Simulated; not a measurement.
**Single-point calculation of CuPtC4N4**

The run: single-point calculation of CuPtC4N4 (10 atoms in the cell). Method and program: DFT PBE, scalar-relativistic, plane waves, PAW, spin-polarised.

The structure was made by a generator, so it may or may not be a known phase. Figures and captions count atoms from 1; the log counts them from 0 in places.

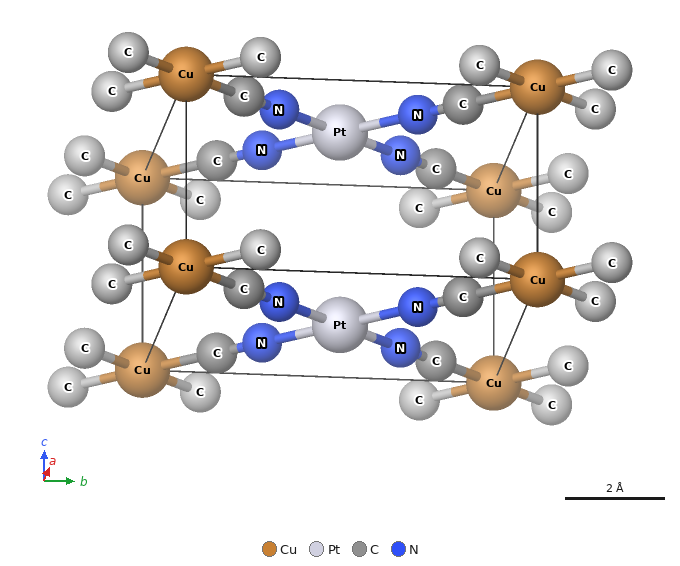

Fig. 1: The structure as given in the input (ball-and-stick view of the cell of the calculation, seen at an oblique angle; neighbours outside the cell are drawn fainter). Near neighbours in the crystal (not all of them lie inside the picture): Cu has 4 C at 1.92 Å; Pt has 4 N at 2.01 Å; C has 1 Cu at 1.92 Å and 1 N at 1.17 Å; N has 1 C at 1.17 Å and 1 Pt at 2.01 Å.

Input
```yaml
crystal:
  lattice:
    - [7.20471099, 0.0, 0.0]
    - [0.0, 7.20471099, 0.0]
    - [0.0, 0.0, 4.09653639]
  atoms:
    - { symbol: Cu, position: [0.0, 0.0, 0.0], spin: 1.0 }
    - { symbol: Pt, position: [0.5, 0.5, 0.0] }
    - { symbol: C, position: [0.18814408, 0.81185592, 0.0] }
    - { symbol: C, position: [0.81185592, 0.18814408, 0.0] }
    - { symbol: C, position: [0.18814408, 0.18814408, 0.0] }
    - { symbol: C, position: [0.81185592, 0.81185592, 0.0] }
    - { symbol: "N", position: [0.3029738, 0.6970262, 0.0] }
    - { symbol: "N", position: [0.6970262, 0.3029738, 0.0] }
    - { symbol: "N", position: [0.3029738, 0.3029738, 0.0] }
    - { symbol: "N", position: [0.6970262, 0.6970262, 0.0] }
basis:
  ecutwfc: 420
kpoints:
  mp_grid: { grid: [4, 4, 4] }
hamiltonian:
  xc: pbe
scf:
  occupations: { method: gaussian, width: 0.1 }
  lower_state_search: "off"
output:
  forces: true
  stress: true
  eigenvalues: true
  populations: true
magnetization:
  spin_polarized: true
```

Launch command:
```bash
dft run input.yaml --threads 1 --pin off --max-ram 2560MiB --backend cpu --events-out ev --progress --plain --runs-dir out
```

The program's output
```
Engine: dft, aarch64-unknown-linux-gnu
Pseudopotentials: kind: paw
Pseudopotential: Cu, paw, valence charge 19, recommended cutoff 420 eV (normal), Cu.paw
Pseudopotential: Pt, paw, valence charge 18, recommended cutoff 420 eV (normal), Pt.paw
Pseudopotential: C, paw, valence charge 4, recommended cutoff 420 eV (normal), C.paw
Pseudopotential: N, paw, valence charge 5, recommended cutoff 420 eV (normal), N.paw
Functional definition: PBE
  parameter kappa = 0.804
  parameter beta = 0.06672455060314922
  exchange = pbe_x(kappa = kappa, mu = beta*pi^2/3)
  correlation = pbe_c(beta = beta)
Crystal: 10 atoms, lattice volume = 212.642 Å³
Basis set: ecut = 420 eV, 4117 PW (Γ), exchange–correlation on 100×100×60 points (8 copies of the dense FFT grid, shifted against one another)
Bands: 47, of which v1, the nominal top of the filled ones, is band 37 counted from 1 (36 counted from 0)
Symmetry: 16 space group operations
Space group: P4/mmm (ITA 123), of the structure as read, at distance tolerance 6.0e-5 Å
Magnetic group: BNS 123.339 (UNI 999), of the structure as read, at distance tolerance 6.0e-5 Å
k-points: 18 of 64
Non-local potential: Cu, projectors of the file, l = 0: 3, l = 1: 2, l = 2: 3, l = 3: 1
Non-local potential: Pt, projectors of the file, l = 0: 3, l = 1: 2, l = 2: 2, l = 3: 1
Non-local potential: C, projectors of the file, l = 0: 2, l = 1: 2, l = 2: 1
Non-local potential: N, projectors of the file, l = 0: 2, l = 1: 2, l = 2: 1
PAW form: soft (Blöchl's): semilocal exchange-correlation on the pseudo side does not see the compensation charge
PAW one-centre angular grid: Cu, 590 points (default); XC on 64 Gauss nodes
PAW one-centre angular grid: Pt, 590 points (default); XC on 64 Gauss nodes
PAW one-centre angular grid: C, 110 points (default); XC on 64 Gauss nodes
PAW one-centre angular grid: N, 110 points (default); XC on 64 Gauss nodes
Initial density: superposition of atomic densities (chi_scale 0.1, normalization cell, long waves kept (reshape's long-wave potential 0.75 eV rms))
Starting moments: Σ|m| = 1 μB on 1 of 10 sites
Initial wavefunctions: pseudopotential atomic-orbital guess
Functional: x = pbe(κ = 0.804, μ = 0.2195149727645171), c = pbe(β = 0.06672455060314922)
SCF iter   1: F=—  HF=-21700.441397 eV  |F-HF|=—  |Δ(HF+E_count)|=         —  Δρ=1.06e-1 (↑8.08e-2 ↓1.06e-1)  dr2=1.81e2  dr2_m=2.05e0  M=0.039 μB ∫|m|=0.075 μB  β_m=0.30  ethr=3.10e-3  ⟨swp⟩=6.5  Hψ=7670  notcnv=0
preconditioner: auto → none  [metal: Δε(μ)=0.047 eV  Ē_g=11.706 eV  σ=0.100 eV  W_gap=0.26  n_scr=38 (ndim 8)  ℏωp=19.2 eV  f_vac=0.295  D(μ)=3.02/eV (n_scr^D=10)  sad-step TF]
SCF iter   2: F=—  HF=-21685.482674 eV  |F-HF|=—  |Δ(HF+E_count)|=    1.50e1  Δρ=3.96e-2 (↑3.96e-2 ↓3.53e-2)  dr2=9.80e0  dr2_m=1.47e-1  M=0.898 μB ∫|m|=0.938 μB  β_m=0.30  ethr=3.10e-3  ⟨swp⟩=4.0  Hψ=4039  notcnv=0  defer=70
SCF iter   3: F=—  HF=-21682.991370 eV  |F-HF|=—  |Δ(HF+E_count)|=    2.49e0  Δρ=2.33e-2 (↑2.07e-2 ↓2.33e-2)  dr2=2.50e0  dr2_m=1.23e-1  M=0.917 μB ∫|m|=0.965 μB  β_m=0.30  ethr=3.10e-3  ⟨swp⟩=3.0  Hψ=3761  notcnv=0  defer=84
SCF iter   4: F=—  HF=-21682.501250 eV  |F-HF|=—  |Δ(HF+E_count)|=   4.90e-1  Δρ=1.46e-2 (↑1.46e-2 ↓1.42e-2)  dr2=8.53e-1  dr2_m=3.31e-2  M=0.960 μB ∫|m|=1.035 μB  β_m=1.00  ethr=3.10e-3  ⟨swp⟩=3.1  Hψ=3232  notcnv=0  defer=98
SCF iter   5: F=—  HF=-21682.449794 eV  |F-HF|=—  |Δ(HF+E_count)|=   5.15e-2  Δρ=4.67e-3 (↑4.67e-3 ↓4.52e-3)  dr2=6.21e-2  dr2_m=3.06e-3  M=0.982 μB ∫|m|=1.120 μB  β_m=0.30  ethr=1.17e-3  ⟨swp⟩=2.6  Hψ=2849  notcnv=0  defer=98
SCF iter   6: F=—  HF=-21682.495643 eV  |F-HF|=—  |Δ(HF+E_count)|=   4.58e-2  Δρ=5.24e-3 (↑4.50e-3 ↓5.24e-3)  dr2=1.24e-1  dr2_m=8.32e-4  M=0.987 μB ∫|m|=1.133 μB  β_m=1.00  ethr=8.50e-5  ⟨swp⟩=2.4  Hψ=3384  notcnv=0  defer=88
SCF iter   7: F=—  HF=-21682.514620 eV  |F-HF|=—  |Δ(HF+E_count)|=   1.90e-2  Δρ=1.88e-3 (↑1.88e-3 ↓1.73e-3)  dr2=2.98e-2  dr2_m=1.91e-4  M=0.993 μB ∫|m|=1.165 μB  β_m=0.30  ethr=8.50e-5  ⟨swp⟩=2.0  Hψ=2412  notcnv=0  defer=88
SCF iter   8: F=—  HF=-21682.516723 eV  |F-HF|=—  |Δ(HF+E_count)|=   2.10e-3  Δρ=1.00e-3 (↑1.00e-3 ↓8.34e-4)  dr2=7.22e-3  dr2_m=1.78e-4  M=0.996 μB ∫|m|=1.172 μB  β_m=0.30  ethr=4.08e-5  ⟨swp⟩=1.1  Hψ=1606  notcnv=0  defer=88
SCF iter   9: F=—  HF=-21682.517759 eV  |F-HF|=—  |Δ(HF+E_count)|=   1.04e-3  Δρ=6.00e-4 (↑6.00e-4 ↓4.03e-4)  dr2=1.56e-3  dr2_m=1.46e-4  M=0.997 μB ∫|m|=1.177 μB  β_m=0.30  ethr=9.89e-6  ⟨swp⟩=1.1  Hψ=1610  notcnv=0  defer=88
Mixer restart at iter 9: flushing history
spin-set hold released at iteration 9 (site moments contracting): the magnetisation degrees of freedom join the quasi-Newton model from the next iteration; the mixer history was flushed
SCF iter  10: F=—  HF=-21682.518517 eV  |F-HF|=—  |Δ(HF+E_count)|=   7.58e-4  Δρ=4.50e-4 (↑4.50e-4 ↓3.14e-4)  dr2=6.73e-4  dr2_m=1.42e-4  M=0.998 μB ∫|m|=1.182 μB  β_m=0.38  ethr=2.13e-6  ⟨swp⟩=2.1  Hψ=2455  notcnv=0  defer=88
SCF iter  11: F=—  HF=-21682.519159 eV  |F-HF|=—  |Δ(HF+E_count)|=   6.42e-4  Δρ=5.36e-4 (↑4.22e-4 ↓5.36e-4)  dr2=1.92e-3  dr2_m=4.61e-5  M=0.998 μB ∫|m|=1.184 μB  β_m=0.33  ethr=9.22e-7  ⟨swp⟩=2.0  Hψ=3184  notcnv=0  defer=88
SCF iter  12: F=—  HF=-21682.519310 eV  |F-HF|=—  |Δ(HF+E_count)|=   1.51e-4  Δρ=1.49e-4 (↑1.49e-4 ↓8.78e-5)  dr2=5.22e-5  dr2_m=1.92e-5  M=0.999 μB ∫|m|=1.191 μB  β_m=0.34  ethr=9.22e-7  ⟨swp⟩=2.0  Hψ=2581  notcnv=0  defer=88
SCF iter  13: F=—  HF=-21682.519042 eV  |F-HF|=—  |Δ(HF+E_count)|=   2.68e-4  Δρ=9.00e-5 (↑4.89e-5 ↓9.00e-5)  dr2=5.74e-6  dr2_m=8.59e-6  M=0.999 μB ∫|m|=1.193 μB  β_m=0.51  ethr=7.15e-8  ⟨swp⟩=2.0  Hψ=2654  notcnv=0  defer=88
SCF iter  14: F=—  HF=-21682.519049 eV  |F-HF|=—  |Δ(HF+E_count)|=   6.80e-6  Δρ=4.30e-5 (↑4.30e-5 ↓3.12e-5)  dr2=3.25e-6  dr2_m=2.36e-6  M=0.999 μB ∫|m|=1.196 μB  β_m=0.61  ethr=7.87e-9  ⟨swp⟩=2.1  Hψ=2809  notcnv=0  defer=88
SCF iter  15: F=—  HF=-21682.519051 eV  |F-HF|=—  |Δ(HF+E_count)|=   2.65e-6  Δρ=4.67e-5 (↑2.57e-5 ↓4.67e-5)  dr2=8.13e-6  dr2_m=8.73e-7  M=0.999 μB ∫|m|=1.197 μB  β_m=0.50  ethr=4.46e-9  ⟨swp⟩=2.2  Hψ=2933  notcnv=0  defer=88
SCF iter  16: F=—  HF=-21682.519051 eV  |F-HF|=—  |Δ(HF+E_count)|=   5.71e-7  Δρ=1.80e-5 (↑1.10e-5 ↓1.80e-5)  dr2=8.46e-7  dr2_m=2.32e-7  M=0.999 μB ∫|m|=1.198 μB  β_m=0.67  ethr=4.46e-9  ⟨swp⟩=2.1  Hψ=2460  notcnv=0  defer=88
iter 17 did not close the SCF: its close was put off for a magnetic moment that had not settled (scf_convergence_deferred on its scf_iter line)
SCF iter  17: F=-21682.519051 eV  HF=-21682.519051 eV  |F-HF|=2.31e-8  |Δ(HF+E_count)|=   1.37e-7  Δρ=4.00e-6 (↑2.47e-6 ↓4.00e-6)  dr2=3.30e-8  dr2_m=1.38e-8  M=0.999 μB ∫|m|=1.199 μB  β_m=0.79  ethr=1.37e-10  ⟨swp⟩=10.4  Hψ=8325  notcnv=0
SCF iter  18: F=-21682.519051 eV  HF=-21682.519051 eV  |F-HF|=7.24e-10  |Δ(HF+E_count)|=   1.16e-8  Δρ=4.82e-7 (↑3.28e-7 ↓4.82e-7)  dr2=8.55e-10  dr2_m=1.99e-10  M=0.999 μB ∫|m|=1.199 μB  ethr=4.53e-11  ⟨swp⟩=2.0  Hψ=5560  notcnv=0
SCF 1 converged in 18 iterations: F = -21682.519051 eV  dr2 = 8.55e-10
  greatest PAW one-centre occupation: 1.000 electrons in one spin orbital (limit 2), on the Pt atom at site 1 (counted from 0), in its partial waves of l = 0
```

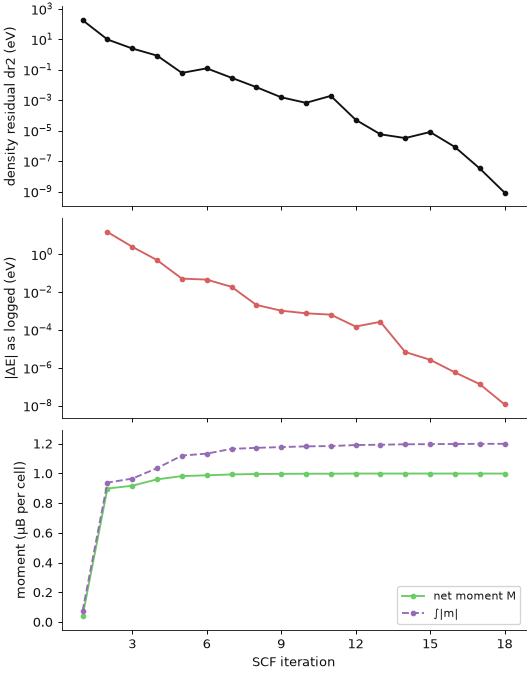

Fig. 2: Convergence of the self-consistent field: density residual dr2, size of the energy change and magnetic moment against the SCF iteration. The residual falls unevenly and jumps up by a factor of two or more 3 times on the way down. The net moment goes from 0.0 to 1.0 μB per cell.

```
SCF converged after 18 iterations
Magnetization: 0.9988 μB (36.9994 up, 36.0006 down)
Absolute magnetization: 1.1929 μB (∫|ρ↑−ρ↓|, with the PAW one-centre terms)
Spin contamination: 0.0032 ħ² per cell (⟨S²⟩ above its minimum at these occupations)
Per-site moments (μB) at R_I (Å): [(0.4739656092873163, 0.7907625124517846), (0.018827818974205133, 0.828093729714099), (0.044324064221061645, 0.48262500681039194), (0.04432406422106165, 0.48262500681039194), (0.04432406422106168, 0.48262500681039205), (0.0443240642210616, 0.4826250068103918), (-0.0003762361642368899, 0.48262500681039194), (-0.0003762361642368868, 0.48262500681039194), (-0.00037623616423689986, 0.48262500681039205), (-0.0003762361642368809, 0.4826250068103918)]
Free energy (F): -21682.519051 eV
Harris-Foulkes:  -21682.519051 eV  (|F-HF|=7.24e-10)
Internal energy: -21682.518778 eV  (E = F + TS)
E sigma→0 (E₀):  -21682.518914 eV
Entropy (-TS):   -0.000273 eV (-0.027 meV/atom)
Fermi energy:    2.290169 eV
--- Per-component energies (eV) ---
  E_band       = -1422.607967
  E_kinetic    = 1785.325096
  E_local      = -13389.249836  (includes V_loc(G=0)·N_el)
  E_nonlocal   = 880.876437
  E_hartree    = 5532.340923
  E_xc         = -767.954178
  E_vxc        = -939.486009  (∫ρ·V_xc dr)
  E_paw        = -12013.093144  (= ΣΔE_a)
  E_vpaw       = -824.754852  (= ΣTr[D̂ρ^β])
  E_aug_tail   = 0.000958  (compensation charges beyond the density's cutoff)
  E_ewald      = -3710.765034
  E_smearing   = -0.000273  (= −TS)
  E_closure    = 0.000000  (closes the sum)
  Σ components = -21682.519051   (vs F -21682.519051, Δ=0.00e0)
--- Forces (eV/Å), atoms counted from 1 ---
  atom   1  Cu     0.00000000     0.00000000     0.00000000
  atom   2  Pt     0.00000000    -0.00000000     0.00000000
  atom   3  C      0.95628640    -0.95628640     0.00000000
  atom   4  C     -0.95628640     0.95628640     0.00000000
  atom   5  C      0.95628640     0.95628640     0.00000000
  atom   6  C     -0.95628640    -0.95628640     0.00000000
  atom   7  N      0.29689576    -0.29689576     0.00000000
  atom   8  N     -0.29689576     0.29689576     0.00000000
  atom   9  N      0.29689576     0.29689576     0.00000000
  atom  10  N     -0.29689576    -0.29689576     0.00000000
  max |Σ_I F_I| component: 3.33e-16 eV/Å
--- Stress (GPa, compression-positive) ---
       -1.329499       0.000000       0.000000
        0.000000      -1.329499       0.000000
        0.000000       0.000000       0.081323
  P = ⅓ Tr σ = -0.8592 GPa (-8.592 kbar)
--- Band table (eV; the first three rows and the last of 36) ---
  k-point 0 ↑: bands = ["-112.3433", "-97.1094", "-69.9470", "-69.9470", "-69.1379", "-51.6836", "-51.6836", "-50.5676", "-16.6792", "-16.4384", "-16.4384", "-16.4241", "-8.4673", "-7.6782", "-6.1113", "-6.0621", "-6.0621", "-5.0868", "-4.4245", "-3.2280", "-3.2280", "-3.1729", "-3.1729", "-2.7194", "-2.5815", "-2.2375", "-2.2375", "-2.1781", "-1.9476", "-1.9476", "-1.7145", "-1.7056", "-0.5566", "-0.4076", "-0.0088", "-0.0088", "1.6165", "4.0683", "4.4466", "5.3761", "5.9007", "5.9007", "6.5650", "6.6383", "6.6383", "6.6447", "7.8619"]
  k-point 1 ↑: bands = ["-112.3433", "-97.1094", "-69.9470", "-69.9470", "-69.1379", "-51.6836", "-51.6836", "-50.5681", "-16.6671", "-16.4284", "-16.4284", "-16.4155", "-8.4341", "-7.6715", "-6.0627", "-6.0327", "-6.0327", "-5.0799", "-4.3968", "-3.3576", "-3.3576", "-3.1511", "-3.1511", "-2.9925", "-2.5760", "-2.3225", "-2.2129", "-2.2129", "-1.9849", "-1.9849", "-1.6945", "-1.5807", "-0.3893", "-0.1219", "-0.0853", "-0.0853", "1.6519", "3.2032", "4.4791", "5.4294", "5.9515", "5.9515", "6.2708", "6.2708", "6.4651", "6.8014", "8.0299"]
  k-point 2 ↑: bands = ["-112.3434", "-97.1094", "-69.9470", "-69.9470", "-69.1379", "-51.6836", "-51.6836", "-50.5687", "-16.6550", "-16.4185", "-16.4185", "-16.4070", "-8.4009", "-7.6650", "-6.0102", "-6.0027", "-6.0027", "-5.0727", "-4.3690", "-3.4801", "-3.4801", "-3.2307", "-3.1315", "-3.1315", "-2.5705", "-2.4601", "-2.1899", "-2.1899", "-2.0217", "-2.0217", "-1.6837", "-1.4400", "-0.3705", "-0.1600", "-0.1600", "0.4089", "1.6856", "2.4591", "4.5082", "5.4875", "5.9643", "5.9643", "6.0080", "6.0080", "6.2702", "6.2959", "8.0669"]
  k-point 17 ↓: bands = ["-111.6841", "-97.0941", "-69.1174", "-69.1174", "-68.8929", "-51.6566", "-51.6566", "-50.5664", "-16.5468", "-16.4450", "-16.3826", "-16.3826", "-7.9820", "-7.9583", "-5.8517", "-5.8338", "-5.8338", "-4.2241", "-3.9020", "-3.4281", "-3.4281", "-3.4096", "-3.4096", "-3.2450", "-2.8344", "-2.8127", "-1.7487", "-1.7487", "-1.7205", "-1.7205", "-1.3264", "-1.0604", "-0.0856", "-0.0856", "-0.0293", "0.3988", "2.9282", "3.1183", "4.0883", "4.6314", "5.7000", "6.1039", "6.1039", "6.1289", "6.1289", "7.8651", "8.1618"]
--- Löwdin populations: 10 sites ---
  site symbol       q [e]    m [muB]
     0     Cu     18.0083     0.3475
     1     Pt     17.2133     0.0318
     2      C      4.1236     0.1694
     3      C      4.1236     0.1694
     4      C      4.1236     0.1694
     5      C      4.1236     0.1694
     6      N      5.1861    -0.0204
     7      N      5.1861    -0.0204
     8      N      5.1861    -0.0204
     9      N      5.1861    -0.0204
  spilling = 0.007393 (of n_electrons = 73.000000)
```

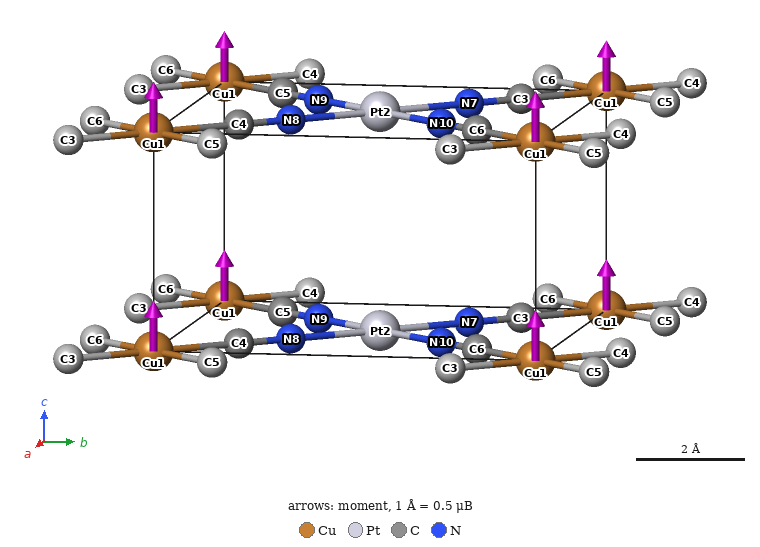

Fig. 3: Magnetic moments of the sites as pink arrows (ball-and-stick view of the cell of the calculation, seen slightly off an axis; neighbours outside the cell are drawn fainter; atoms are numbered from 1 in the order of the input); small moments hardly show. The run is collinear, so the axis drawn is arbitrary. Site moments: Cu1 (0.47 μB). They are counted near the atoms and needn't add up to the moment of the cell.

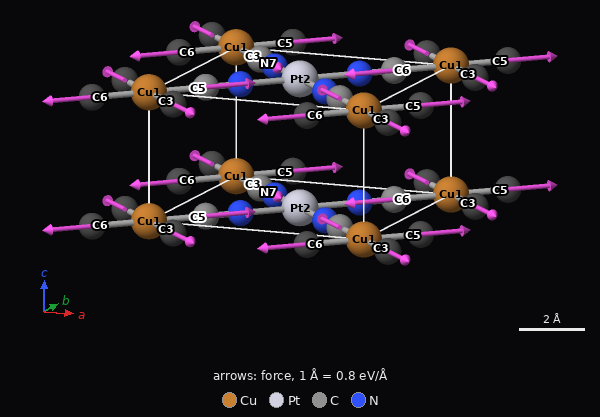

Fig. 4: Forces on the atoms as pink arrows (ball-and-stick view of the cell of the calculation, seen slightly off an axis; neighbours outside the cell are drawn fainter; atoms are numbered from 1 in the order of the input). The largest act on all 4 C atoms (1.35 eV/Å); all 4 N atoms (0.42 eV/Å). The geometry is not a stationary point of this energy.

Summary

| quantity | value |
| --- | --- |
| outcome | converged |
| space group (tolerance 0.01 Å) | P4/mmm (123) |
| electrons treated | 73 |
| free energy | −21682.5191 eV |
| Fermi energy | 2.290 eV |
| gap on the k-point mesh | 0.29 eV |
| net moment of the cell | 1.00 μB |
| integrated absolute moment | 1.19 μB |
| pressure | −0.86 GPa |
| largest force (length of the vector) | 1.352 eV/Å |
| hardware | 1 thread of Arm Neoverse N1, 16 GiB of memory available, shared host |
| wall time | 85 s |
| peak memory | 0.63 GiB |

Notes

Spin–orbit coupling is left out, which matters for Pt.
